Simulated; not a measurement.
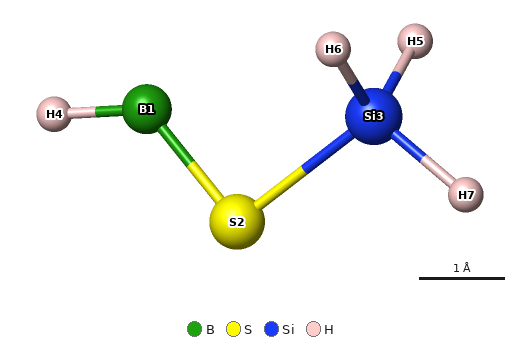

Fig. 1: The structure (ball-and-stick view, seen at a tilt; atoms are numbered from 1 in the order of the input).

# What a change does: single-point calculation on BSiH₄S

System: BSiH₄S, multiplicity 2, SMILES [BH]S[SiH3].
Method of run A: UKS r2SCAN-D4/def2-TZVPP.

The geometry comes from this level: PBE0-D4/def2-TZVP. Text and figures count atoms from 1; the logs count them from 0 in places.

The input, run A:
```yaml
crystal:
  periodic: [false, false, false]
  atoms:
    - {symbol: B, position_ang: [-1.645457, -0.754246, -0.278413]}
    - {symbol: S, position_ang: [-0.172970, -1.265496, 0.508911]}
    - {symbol: Si, position_ang: [0.926103, 0.554844, 0.097423]}
    - {symbol: H, position_ang: [-2.662115, -1.363595, -0.384913]}
    - {symbol: H, position_ang: [1.037847, 0.746594, -1.366177]}
    - {symbol: H, position_ang: [0.239458, 1.702692, 0.731656]}
    - {symbol: H, position_ang: [2.277133, 0.379207, 0.691524]}
basis:
  gaussian: {orbitals: def2-TZVPP}
magnetization: {spin_polarized: true, initial_magnetization: 1}
hamiltonian: {xc: r2scan, dispersion: d4}
```

Launched with:
```bash
dft run in.yaml --threads 2 --pin off --events-out ev --progress --plain --max-ram 4352MiB
```

Hardware: 2 threads of Arm Neoverse N1, 45 GiB of memory available, shared host.

Output (run A):
```
Functional definition: r2SCAN
  parameter k0 = 0.174
  parameter k1 = 0.065
  parameter a1 = 4.9479
  exchange = r2scan_x(k0 = k0, k1 = k1, a1 = a1)
  correlation = r2scan_c
977 factors; their error is unknown
mean field evaluation 1: about -19450.3383 eV, gradient 1.7e1 eV
mean field evaluation 2: about -19449.2163 eV, gradient 2.2e1 eV
mean field evaluation 4: about -19452.2336 eV, gradient 1.7e0 eV
mean field evaluation 8: about -19452.2454 eV, gradient 5.7e-2 eV
mean field evaluation 16: about -19452.2221 eV, gradient 1.5e-4 eV
mean field -19452.22208206 eV, -714.8559763261 hartree, gradient 2.7e-5 eV, S^2 0.755840; 0 other end points of the search recorded, 0 dependent functions left out
reference -19452.22209813 eV, -714.8559769165 hartree; 20, 19 occupied and 151, 152 virtual orbitals, 977 factors
Total energy: -19452.25627133 eV, -714.8572327584 hartree
```

For run B the input was changed thus:
```diff
-    - {symbol: B, position_ang: [-1.645457, -0.754246, -0.278413]}
-    - {symbol: S, position_ang: [-0.172970, -1.265496, 0.508911]}
-    - {symbol: Si, position_ang: [0.926103, 0.554844, 0.097423]}
-    - {symbol: H, position_ang: [-2.662115, -1.363595, -0.384913]}
-    - {symbol: H, position_ang: [1.037847, 0.746594, -1.366177]}
-    - {symbol: H, position_ang: [0.239458, 1.702692, 0.731656]}
-    - {symbol: H, position_ang: [2.277133, 0.379207, 0.691524]}
+    - {symbol: B, position_ang: [-0.863152, -0.830728, 0.056629]}
+    - {symbol: S, position_ang: [-0.371679, -2.222489, 0.885536]}
+    - {symbol: Si, position_ang: [0.549127, 0.635603, -0.086359]}
+    - {symbol: H, position_ang: [-1.932499, -0.624802, -0.442024]}
+    - {symbol: H, position_ang: [0.778667, 0.911377, -1.531128]}
+    - {symbol: H, position_ang: [0.003197, 1.859610, 0.561658]}
+    - {symbol: H, position_ang: [1.836338, 0.271430, 0.555689]}
```

Predict how the results change.

With the same method and basis, run B lies 9.4 kcal/mol lower.

Output (run B):
```
Functional definition: r2SCAN
  parameter k0 = 0.174
  parameter k1 = 0.065
  parameter a1 = 4.9479
  exchange = r2scan_x(k0 = k0, k1 = k1, a1 = a1)
  correlation = r2scan_c
977 factors; their error is unknown
mean field evaluation 1: about -19448.6908 eV, gradient 2.5e1 eV
mean field evaluation 2: about -19436.9579 eV, gradient 4.7e1 eV
mean field evaluation 4: about -19452.5845 eV, gradient 3.3e0 eV
mean field evaluation 8: about -19452.6550 eV, gradient 8.9e-2 eV
mean field evaluation 16: about -19452.6317 eV, gradient 3.1e-4 eV
mean field -19452.63170370 eV, -714.8710296434 hartree, gradient 3.2e-5 eV, S^2 0.758427; 0 other end points of the search recorded, 0 dependent functions left out
reference -19452.63171847 eV, -714.8710301865 hartree; 20, 19 occupied and 151, 152 virtual orbitals, 977 factors
Total energy: -19452.66288724 eV, -714.8721756177 hartree
```

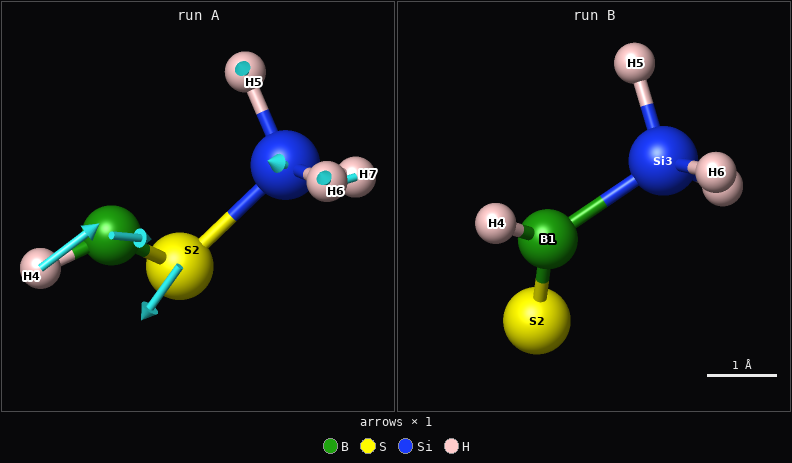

Fig. 2: The two input geometries at one scale (ball-and-stick view, seen at a tilt). The teal arrows on the first give the shifts of the atoms after the best rigid fit, at true length. The largest move after the best rigid fit is that of H4, 1.09 Å. By element the largest moves are H 1.09 Å, S 1.05 Å, B 0.82 Å, Si 0.40 Å. Among the contacts that change: S2–Si3 2.166 → 3.156 Å, B1–Si3 2.910 → 2.041 Å, B1–S2 1.746 → 1.693 Å, Si3–H5 1.480 → 1.489 Å.

The two runs side by side:

```csv
quantity,run A,run B
outcome,converged,converged
total energy (hartree),−714.857233,−714.872176
⟨S²⟩,0.756,0.758
basis functions,171,171
wall time (shared host),12 s,13 s
```
